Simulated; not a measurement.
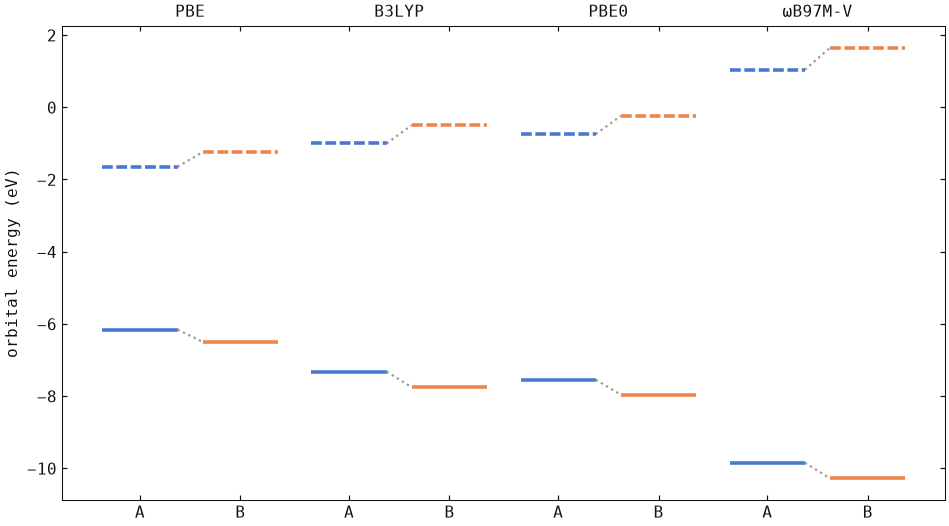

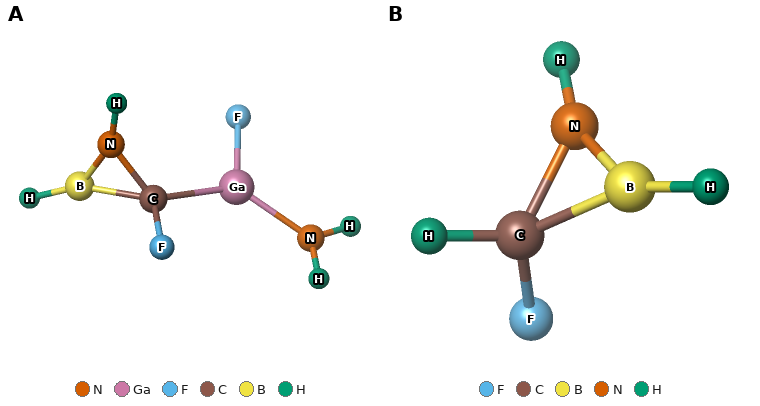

One change: A, CH₄BF₂GaN₂ (SMILES [NH2][Ga]([F])[C@]1(F)BN1), becomes B, CH₃BFN (SMILES F[C@H]1BN1). GaNH₂F (bound through Ga) on C is replaced by H. HOMO (solid) and LUMO (dashed) computed in def2-TZVPP at PBE0-D4/def2-TZVP geometries, both minima by their frequencies, gas phase. Empty levels above zero depend strongly on the basis.

Question: What does the change do to HOMO and LUMO?

Answer: PBE: the HOMO falls by 0.34 eV, the LUMO rises by 0.41 eV, and the separation goes from 4.51 to 5.26 eV. B3LYP: the HOMO falls by 0.43 eV, the LUMO rises by 0.51 eV, and the separation goes from 6.32 to 7.26 eV. PBE0: the HOMO falls by 0.41 eV, the LUMO rises by 0.50 eV, and the separation goes from 6.81 to 7.73 eV. ωB97M-V: the HOMO falls by 0.43 eV, the LUMO rises by 0.61 eV, and the separation goes from 10.89 to 11.93 eV.

Question: Do the functionals agree on the effect?

Answer: They agree on the direction for both levels; the HOMO shift lies between −0.43 and −0.34 eV and the LUMO shift between 0.41 and 0.61 eV, while the separations themselves differ by up to 6.7 eV between functionals.

Caveats: one conformer of each flexible molecule.
